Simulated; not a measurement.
# States layer by layer in Sc/Ag(110)

The density of states of Sc/Ag(110), projected onto the atoms of each layer (RPBE, 4 × 5 k-points in the plane). Symbols along the top name the layers, the dashed line is the Fermi level. The brightest or darkest 1 % of values share one colour.

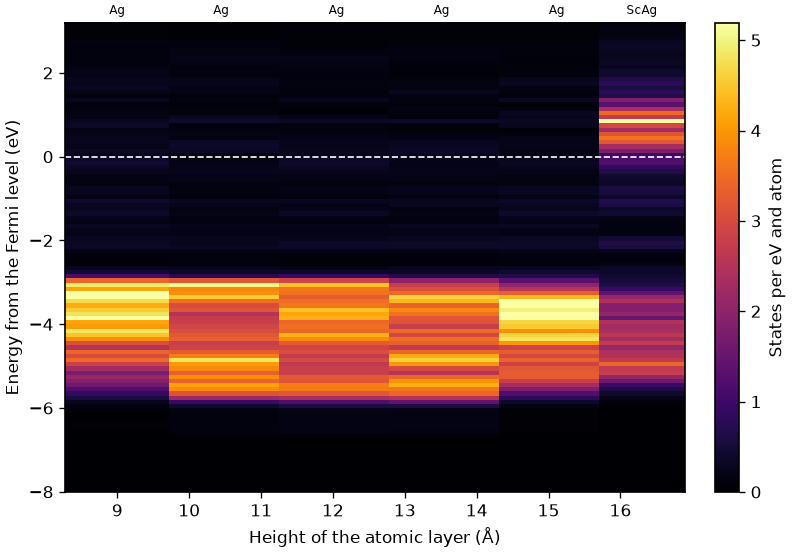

Within 1 eV of the Fermi level the ScAg layer at 16.3 Å has the most states, 1.79 per eV and atom, and the Ag layers at 10.4, 13.5 and 15.1 Å the fewest, 0.22. There is one Sc atom to 47.3 Å² of surface. Sc sits on the upper face alone, in hollows; whether it would rather sit elsewhere isn't told here. The lower face is bare. Only some of the empty bands were computed, so the map stops below the last of them and may lack states near its top.

Run time: 34 min on 4 threads of Intel Xeon Platinum 8175M at 2.50GHz (Skylake/Cascade Lake), shared host (relaxation of atoms and DOS, RPBE, ScAg20, 21 atoms, k-mesh 4×5×1, cutoff 420 eV).
